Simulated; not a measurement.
# Ag wire along [111], 19 atoms a period: bands by functional and under strain, part 2 of 4

Wanted: the relaxed geometry and the bands of the Ag wire along [111], 19 atoms a period.

DFT PBE, plane waves, PAW; relaxation of a wire's period (the session's first sound run).

So far: Starting point; Relaxing the period.

### 2. Relaxing the period (continued)

Step by step:

| step | energy less that of the first step (eV) | largest force component (eV/Å) | pressure (GPa) | volume (Å³) |
| --- | --- | --- | --- | --- |
| 1 | 0.0000 | 0.6561 | -1.12 | 1379.56 |
| 2 | -0.5096 | 0.1981 | 0.28 | 1338.06 |
| 3 | -0.5547 | 0.0541 | -0.07 | 1336.37 |
| 4 | -0.5572 | 0.0120 | -0.03 | 1334.12 |
| 5 | -0.5579 | 0.0078 | -0.02 | 1332.75 |
| 6* | -0.5522 | 0.0078 | -0.02 | 1332.75 |

Relaxation steps marked * repeat the geometry before them on a plane-wave basis chosen anew for their cell, so energy and pressure can jump there.

The run keeps the 2 symmetry operations that it works with, so distortions that break them were not tested.

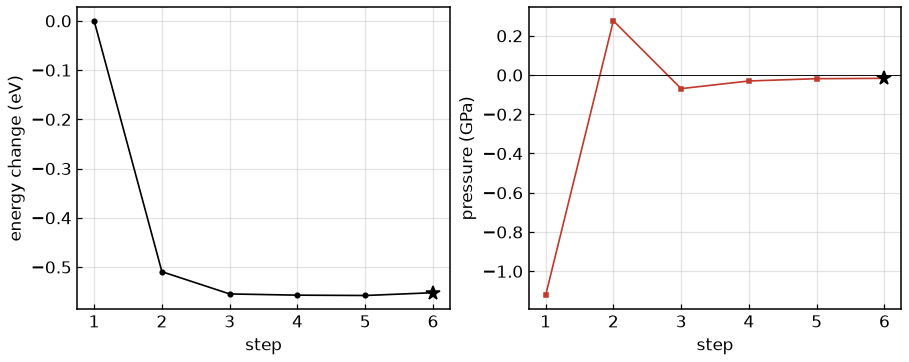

Energy and pressure along the relaxation. Stars mark steps on a basis chosen anew.

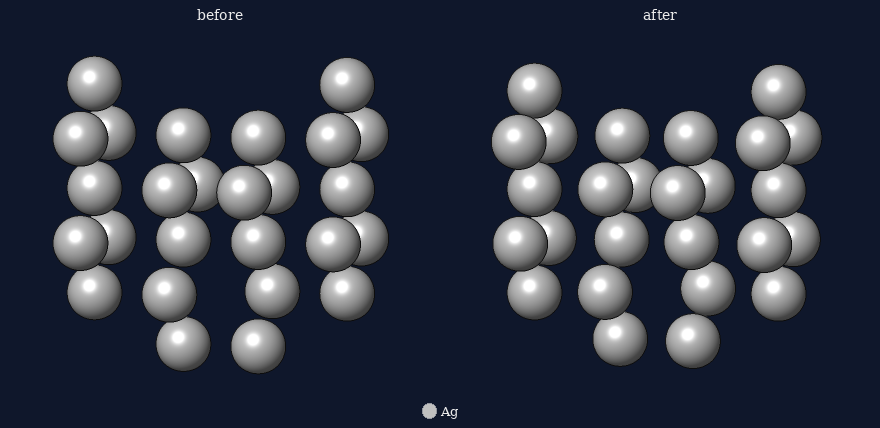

Before and after, at one scale.

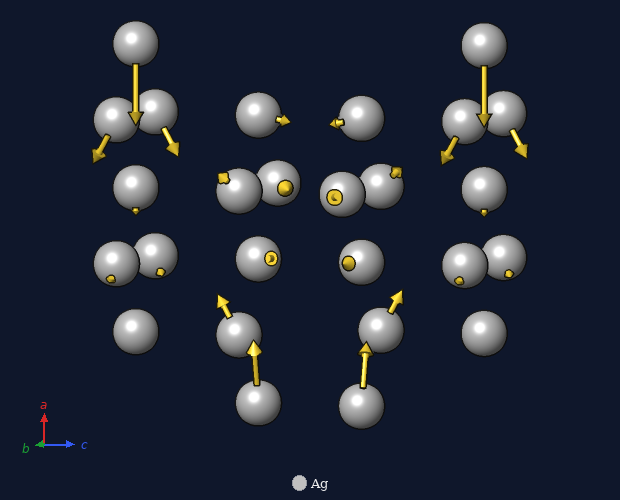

Displacements in the relaxation, exaggerated, measured against the changing cell; the longest in the cell stands for 0.20 Å. Some periodic images of atoms are drawn too.

| cell as run | before | after | change |
| --- | --- | --- | --- |
| c (Å) | 7.188 | 6.944 | -3.4 % |

The atoms that moved most (Å, along periodic axes as changes of fractional coordinates times the final cell, across vacuum about the mean position):

| atom | dx | dy | dz | length |
| --- | --- | --- | --- | --- |
| Ag19 | -0.197 | 0.000 | 0.000 | 0.197 |
| Ag3 | 0.145 | 0.059 | -0.002 | 0.157 |
| Ag9 | 0.145 | -0.059 | 0.002 | 0.157 |
| Ag17 | -0.092 | 0.031 | 0.054 | 0.111 |
| Ag18 | -0.092 | -0.031 | -0.054 | 0.111 |
| Ag10 | 0.078 | 0.003 | 0.042 | 0.089 |
| Ag4 | 0.078 | -0.003 | -0.042 | 0.089 |
| Ag6 | -0.011 | 0.081 | 0.033 | 0.089 |

Final coordinates:

```cif
data_structure
_symmetry_space_group_name_H-M 'P 1'
_symmetry_Int_Tables_number 1
_cell_length_a 14.1360
_cell_length_b 13.5770
_cell_length_c 6.9441
_cell_angle_alpha 90.000
_cell_angle_beta 90.000
_cell_angle_gamma 90.000
_cell_volume 1332.75
loop_
_atom_site_label
_atom_site_type_symbol
_atom_site_fract_x
_atom_site_fract_y
_atom_site_fract_z
_atom_site_occupancy
Ag1 Ag 0.34401 0.50000 0.00000 1
Ag2 Ag 0.44660 0.68582 0.99855 1
Ag3 Ag 0.25080 0.44192 0.33301 1
Ag4 Ag 0.34983 0.62457 0.32726 1
Ag5 Ag 0.44805 0.43301 0.33635 1
Ag6 Ag 0.55110 0.25642 0.33811 1
Ag7 Ag 0.55391 0.62761 0.32943 1
Ag8 Ag 0.65495 0.43823 0.34067 1
Ag9 Ag 0.25080 0.55808 0.66699 1
Ag10 Ag 0.34983 0.37543 0.67274 1
Ag11 Ag 0.44805 0.56699 0.66365 1
Ag12 Ag 0.55110 0.74358 0.66189 1
Ag13 Ag 0.55391 0.37239 0.67057 1
Ag14 Ag 0.65495 0.56177 0.65933 1
Ag15 Ag 0.44660 0.31418 0.00145 1
Ag16 Ag 0.54985 0.50000 0.00000 1
Ag17 Ag 0.64917 0.31509 0.00774 1
Ag18 Ag 0.64917 0.68491 0.99226 1
Ag19 Ag 0.74556 0.50000 0.00000 1
```

This step gave:

- energy at zero smearing: -144210.0333 eV
- cell length along the wire: 6.944 Å

The cell's length comes to 6.944 Å with spin left out.

### 3. Bands of the perfect wire

This step: DFT PBE, plane waves, PAW; bands of a perfect wire.

At the relaxed period the bands are computed along the axis; those that cross an energy going forward count the channels that a perfect wire would open there.

input.yaml

```yaml
crystal:
  lattice:
    - [14.136, 0.0, 0.0]
    - [0.0, 13.577, 0.0]
    - [0.0, 0.0, 6.9441238049]
  atoms:
    - { symbol: Ag, position: [0.34401422, 0.5, 0.0] }
    - { symbol: Ag, position: [0.446599596, 0.685823247, 0.998551112] }
    - { symbol: Ag, position: [0.25080147, 0.441919185, 0.333012817] }
    - { symbol: Ag, position: [0.349831101, 0.624573145, 0.327263966] }
    - { symbol: Ag, position: [0.448048463, 0.433012077, 0.336347719] }
    - { symbol: Ag, position: [0.551100464, 0.256415239, 0.338111111] }
    - { symbol: Ag, position: [0.553913385, 0.627605497, 0.329428145] }
    - { symbol: Ag, position: [0.654949625, 0.438225318, 0.340671369] }
    - { symbol: Ag, position: [0.25080147, 0.558080815, 0.666987183] }
    - { symbol: Ag, position: [0.349831101, 0.375426855, 0.672736034] }
    - { symbol: Ag, position: [0.448048463, 0.566987923, 0.663652281] }
    - { symbol: Ag, position: [0.551100464, 0.743584761, 0.661888889] }
    - { symbol: Ag, position: [0.553913385, 0.372394503, 0.670571855] }
    - { symbol: Ag, position: [0.654949625, 0.561774682, 0.659328631] }
    - { symbol: Ag, position: [0.446599596, 0.314176753, 0.001448888] }
    - { symbol: Ag, position: [0.549852587, 0.5, 0.0] }
    - { symbol: Ag, position: [0.649170175, 0.315089245, 0.00774213] }
    - { symbol: Ag, position: [0.649170175, 0.684910755, 0.99225787] }
    - { symbol: Ag, position: [0.745563604, 0.5, 0.0] }
kpoints:
  mp_grid: { grid: [1, 1, 12] }
  band_path: { path: ["Γ", Z], npoints: 50 }
scf:
  occupations: { method: fermi_dirac, width: 0.05 }
hamiltonian:
  xc: pbe
output:
  dos: { e_range: [-5, 4] }
  write_potential: true
  write_density: true
  volumetric_format: npy
  elf: true
```

The run is started by

```bash
$ dft run input.yaml --threads 8 --pin off --max-ram 16384MiB --backend cpu --events-out ev --progress --plain --runs-dir out
```

Numbers of over 12 decimals in the logs are rounded to 6 here.

What it wrote:

```text
[...]
Crystal: 19 atoms, lattice volume = 1332.747 Å³
Basis set: ecut = 420 eV, 26061 PW (Γ)
Bands: 217, of which v1, the nominal top of the filled ones, is band 181 counted from 1 (180 counted from 0)
Symmetry: 2 space group operations
[...]
k-points: 7 of 12
[...]
SCF iter   1: F=—  HF=-144210.034068 eV  |F-HF|=—  |Δ(HF+E_count)|=         —  Δρ=1.25e-3  dr2=5.14e-2  ethr=1.77e-3  ⟨swp⟩=7.3  Hψ=6045  notcnv=0  defer=119
[...]
SCF iter   8: F=-144210.054684 eV  HF=-144210.054684 eV  |F-HF|=6.46e-9  |Δ(HF+E_count)|=   4.95e-9  Δρ=1.52e-6  dr2=3.52e-8  ethr=2.77e-11  ⟨swp⟩=14.9  Hψ=6908  notcnv=0
SCF 1 converged in 8 iterations: F = -144210.054684 eV  dr2 = 3.52e-8
[...]
NSCF: frozen V_eff on 51 k-points
WARN: The output density's exchange-correlation potential varies sharply where the density is thin. Do not read a vacuum level from v_tot or v_xc, or from such a field of the output density. On a cell that repeats whose density bears no net charge and no dipole along the vacuum's axis use v_es (v_loc + v_h of the components); under efield.dipole_correction with no amplitude use v_es + v_field, which holds any externa [...]
SCF converged after 8 iterations
Free energy (F): -144210.054684 eV
[...]
Internal energy: -144210.012219 eV  (E = F + TS)
E sigma→0 (E₀):  -144210.033452 eV
Entropy (-TS):   -0.042465 eV (-2.235 meV/atom)
Fermi energy:    1.080289 eV
[...]
--- Band table (eV; the first three rows and the last of 7) ---
  k-point 0: bands = [... 177 lower, 0.1750, 0.2071, 1.2367, 1.4289, 1.5072, 1.6479, 1.8037, 1.8850, ... 32 higher]
  k-point 1: bands = [... 177 lower, 0.1699, 0.3493, 0.9282, 0.9859, 1.7566, 1.7905, 2.0426, 2.1191, ... 32 higher]
  k-point 2: bands = [... 177 lower, 0.1128, 0.4785, 0.6695, 0.9547, 1.6880, 1.8115, 2.2599, 2.3940, ... 32 higher]
  k-point 6: bands = [... 177 lower, 0.3410, 0.5579, 0.7559, 1.0201, 1.1824, 1.1927, 2.4090, 2.5943, ... 32 higher]
```

Run time: 4.9 min. Hardware: 8 threads of Arm Neoverse V1, shared host; peak memory 14 GiB.

Numbers from this step:

| Quantity | Value |
| --- | --- |
| energy at zero smearing | -144210.0335 eV |
| band gap | 0 eV |

The electronic bands at the labelled points (eV, zero at the Fermi level; # counts the bands kept):

| point | #57 | #58 | #59 | #60 | #61 | #62 | #63 | #64 |
| --- | --- | --- | --- | --- | --- | --- | --- | --- |
| Γ | -0.91 | -0.87 | 0.16 | 0.35 | 0.43 | 0.57 | 0.72 | 0.80 |
| Z | -0.74 | -0.52 | -0.32 | -0.06 | 0.10 | 0.11 | 1.33 | 1.51 |

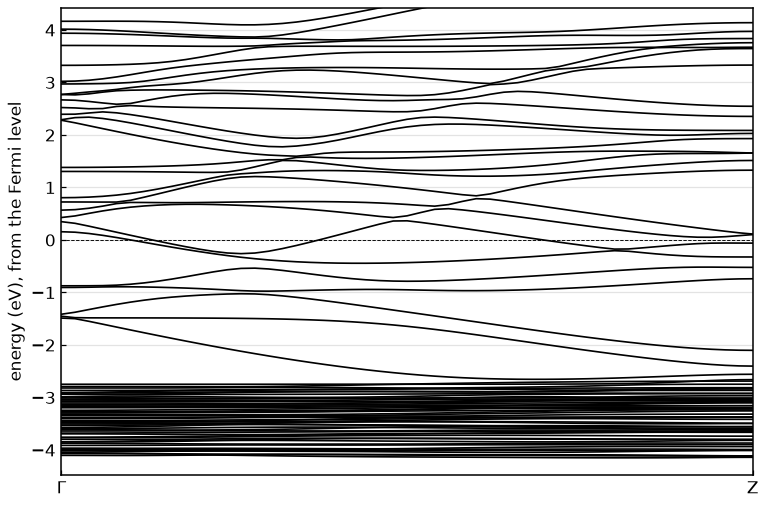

Electronic bands along the path.

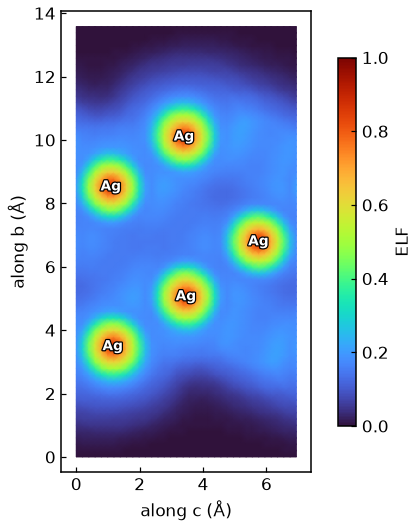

ELF in the cb plane at fractional x = 0.550, with atoms of Ag within 0.2 Å of it. It is the smooth field of the valence electrons, not physical close to the nuclei. The map starts off the cell's origin, so that atoms lie inside it.

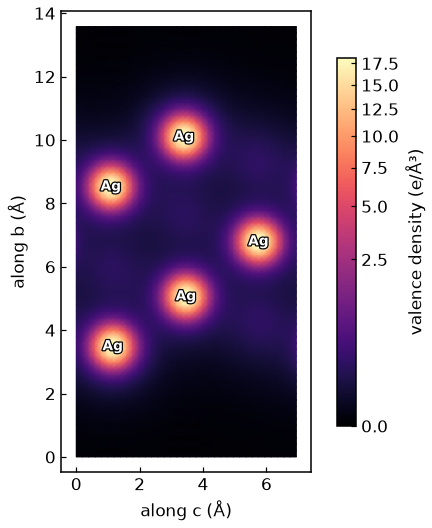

Valence density in the cb plane at fractional x = 0.550, with atoms of Ag within 0.2 Å of it. It is the smooth field of the valence electrons, not physical close to the nuclei. The map starts off the cell's origin, so that atoms lie inside it. The colour scale is stretched toward low values.

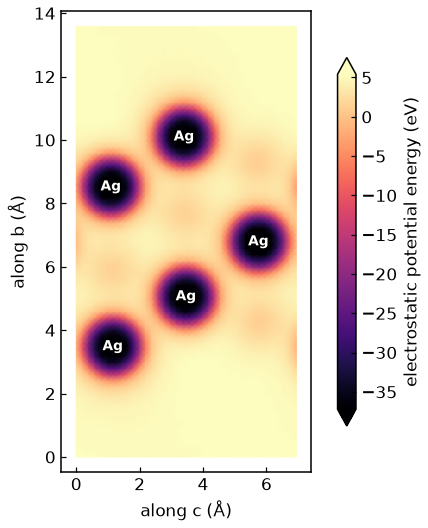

Electrostatic potential energy in the cb plane at fractional x = 0.550, with atoms of Ag within 0.2 Å of it. With pseudopotentials it is smooth inside the atoms' cores, unlike the true potential. The map starts off the cell's origin, so that atoms lie inside it.

Between Γ and Z the bands cross the Fermi level 4 times, so a perfect wire would conduct at least 4 G₀, with spin left out.

### 4. Levels at the same atoms, k-mesh 1×1×9

This step: DFT LDA, plane waves, PAW; bands of a perfect wire at the PBE geometry.

The atoms stay at the PBE geometry and the functional changes. At fixed atoms LDA and the gradient-corrected functionals usually give like bands; this run checks that. Against the first PBE run of this kind, the mesh along the wire has 9 points against 12.

input.yaml: that of step 3 with these lines changed.

```diff
@@ -26,3 +26,3 @@
 kpoints:
-  mp_grid: { grid: [1, 1, 12] }
+  mp_grid: { grid: [1, 1, 9] }
   band_path: { path: ["Γ", Z], npoints: 50 }
@@ -31,8 +31,2 @@
 hamiltonian:
-  xc: pbe
-output:
-  dos: { e_range: [-5, 4] }
-  write_potential: true
-  write_density: true
-  volumetric_format: npy
-  elf: true
+  xc: lda
```

What it wrote:

```text
[...]
Crystal: 19 atoms, lattice volume = 1332.747 Å³
Basis set: ecut = 420 eV, 26061 PW (Γ)
Bands: 217, of which v1, the nominal top of the filled ones, is band 181 counted from 1 (180 counted from 0)
Symmetry: 2 space group operations
[...]
k-points: 5 of 9
[...]
SCF iter   1: F=—  HF=-141688.701199 eV  |F-HF|=—  |Δ(HF+E_count)|=         —  Δρ=6.29e-3  dr2=5.19e-1  ethr=1.77e-3  ⟨swp⟩=7.4  Hψ=4374  notcnv=0  defer=77
[...]
SCF iter   9: F=-141688.571267 eV  HF=-141688.571267 eV  |F-HF|=5.53e-10  |Δ(HF+E_count)|=   3.09e-8  Δρ=9.90e-7  dr2=1.43e-8  ethr=2.77e-11  ⟨swp⟩=15.4  Hψ=4315  notcnv=0
SCF 1 converged in 9 iterations: F = -141688.571267 eV  dr2 = 1.43e-8
[...]
SCF converged after 9 iterations
Free energy (F): -141688.571267 eV
[...]
Internal energy: -141688.527305 eV  (E = F + TS)
E sigma→0 (E₀):  -141688.549286 eV
Entropy (-TS):   -0.043962 eV (-2.314 meV/atom)
Fermi energy:    0.699873 eV
[...]
--- Band table (eV; the first three rows and the last of 5) ---
  k-point 0: bands = [... 177 lower, -0.2367, -0.1950, 0.8046, 0.9989, 1.0797, 1.2275, 1.3894, 1.4698, ... 32 higher]
  k-point 1: bands = [... 177 lower, -0.2690, 0.0515, 0.3964, 0.4343, 1.3388, 1.3823, 1.7834, 1.8414, ... 32 higher]
  k-point 2: bands = [... 177 lower, -0.2748, -0.1026, 0.2320, 0.8962, 1.1308, 1.3731, 1.7266, 1.9783, ... 32 higher]
  k-point 4: bands = [... 177 lower, -0.1380, 0.1325, 0.3671, 0.5762, 0.7343, 0.9539, 1.9619, 2.1223, ... 32 higher]
```

The job ended after 4.6 min (8 threads; peak memory 14 GiB; 37 min of CPU time).

Numbers from this step:

```
energy at zero smearing : -141688.5493 eV
```

Electronic bands along the path, in eV, zero at the Fermi level; # counts the bands kept:

| point | #58 | #59 | #60 | #61 | #62 | #63 | #64 | #65 |
| --- | --- | --- | --- | --- | --- | --- | --- | --- |
| Γ | -0.94 | -0.89 | 0.10 | 0.30 | 0.38 | 0.53 | 0.69 | 0.77 |
| Z | -0.78 | -0.57 | -0.36 | -0.10 | 0.07 | 0.08 | 1.30 | 1.48 |

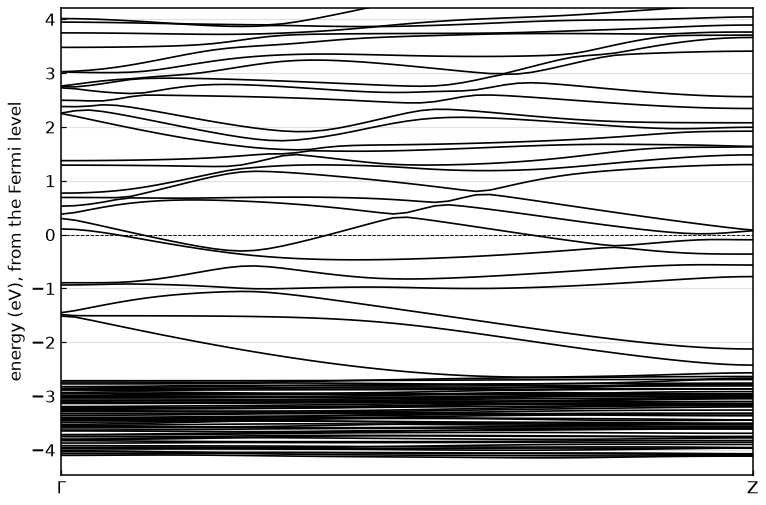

Electronic bands along the path.

Bands cross the Fermi level, as under PBE at the relaxed period.

### 5. Another level of theory, k-mesh 1×1×9

This step: DFT PBEsol, plane waves, PAW; bands of a perfect wire at the PBE geometry.

The atoms stay at the PBE geometry and the functional changes. At fixed atoms LDA and the gradient-corrected functionals usually give like bands; this run checks that. Against the first PBE run of this kind, the mesh along the wire has 9 points against 12.

input.yaml: that of step 4 with these lines changed.

```diff
@@ -31,2 +31,2 @@
 hamiltonian:
-  xc: lda
+  xc: pbesol
```

What it wrote:

```text
[...]
Crystal: 19 atoms, lattice volume = 1332.747 Å³
Basis set: ecut = 420 eV, 26061 PW (Γ)
Bands: 217, of which v1, the nominal top of the filled ones, is band 181 counted from 1 (180 counted from 0)
Symmetry: 2 space group operations
[...]
k-points: 5 of 9
[...]
--- Band table (eV; the first three rows and the last of 5) ---
  k-point 0: bands = [... 177 lower, 0.0466, 0.0901, 1.0898, 1.2843, 1.3667, 1.5098, 1.6853, 1.7652, ... 32 higher]
  k-point 1: bands = [... 177 lower, 0.0155, 0.3315, 0.6799, 0.7164, 1.6359, 1.6783, 2.0694, 2.1314, ... 32 higher]
  k-point 2: bands = [... 177 lower, 0.0090, 0.1831, 0.5174, 1.1731, 1.4237, 1.6711, 2.0192, 2.2705, ... 32 higher]
  k-point 4: bands = [... 177 lower, 0.1479, 0.4201, 0.6542, 0.8634, 1.0233, 1.2422, 2.2328, 2.4118, ... 32 higher]
[key lines of the parts left out:]
SCF converged after 9 iterations
Free energy (F): -142908.908583 eV
Fermi energy:    0.987851 eV
```

Wall time 4.6 min (8 threads); peak memory 14 GiB; 36 min of CPU time.

Bands cross the Fermi level, as under PBE at the relaxed period.

### 6. Another level of theory, cutoff 500 eV, k-mesh 1×1×9

This step: DFT r2SCAN, plane waves, PAW; bands of a perfect wire at the PBE geometry.

The atoms stay at the PBE geometry and the functional changes. r2SCAN also reads the kinetic-energy density; it often gives larger moments and wider gaps than PBE, at a higher cost. Against the first PBE run of this kind, the cutoff is 500 eV against 420 and the mesh along the wire has 9 points against 12.

input.yaml: that of step 5 with these lines changed.

```diff
@@ -31,2 +31,2 @@
 hamiltonian:
-  xc: pbesol
+  xc: r2scan
```

What it wrote:

```text
[...]
Crystal: 19 atoms, lattice volume = 1332.747 Å³
Basis set: ecut = 500 eV, 33887 PW (Γ), exchange–correlation on 432×400×216 points (64 copies of the dense FFT grid, shifted against one another)
Bands: 217, of which v1, the nominal top of the filled ones, is band 181 counted from 1 (180 counted from 0)
Symmetry: 2 space group operations
[...]
k-points: 5 of 9
[...]
--- Band table (eV; the first three rows and the last of 5) ---
  k-point 0: bands = [... 177 lower, 0.1526, 0.1982, 1.2790, 1.4661, 1.5460, 1.6866, 1.8785, 1.9538, ... 32 higher]
  k-point 1: bands = [... 177 lower, 0.1276, 0.4834, 0.8266, 0.8671, 1.8278, 1.8706, 2.2801, 2.3524, ... 32 higher]
  k-point 2: bands = [... 177 lower, 0.1151, 0.3002, 0.6443, 1.3881, 1.6089, 1.8692, 2.2257, 2.4686, ... 32 higher]
  k-point 4: bands = [... 177 lower, 0.2758, 0.5645, 0.7981, 1.0060, 1.1930, 1.4112, 2.4583, 2.6387, ... 32 higher]
[key lines of the parts left out:]
SCF converged after 9 iterations
Free energy (F): -144462.332391 eV
Fermi energy:    1.155087 eV
```

It took 7 min on 8 threads; peak memory 14 GiB; 56 min of CPU time.

Electronic bands along the path, in eV, zero at the Fermi level; # counts the bands kept:

| point | #56 | #57 | #58 | #59 | #60 | #61 | #62 | #63 |
| --- | --- | --- | --- | --- | --- | --- | --- | --- |
| Γ | -1.00 | -0.96 | 0.12 | 0.31 | 0.39 | 0.53 | 0.72 | 0.80 |
| Z | -0.82 | -0.59 | -0.39 | -0.11 | 0.06 | 0.08 | 1.34 | 1.55 |

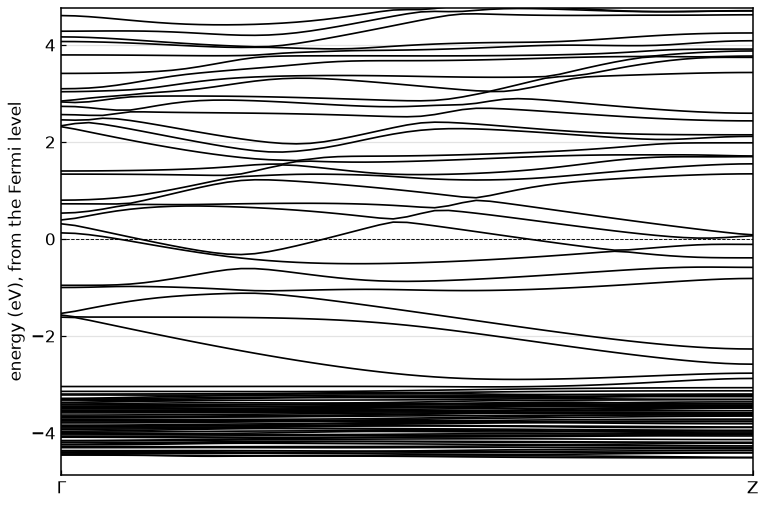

Electronic bands along the path.

Bands cross the Fermi level, as under PBE at the relaxed period.

[end of part 2 of 4]

[Logs are printed without paths, hosts, clocks, repeated set-up lines and the standing remarks that a program may print on its own settings, such as how far it seeks lower states.]

[Hosts, paths, dates, database ids (printed as entryN), source tags and the programs' standing remarks are cut or masked in the printed files.]
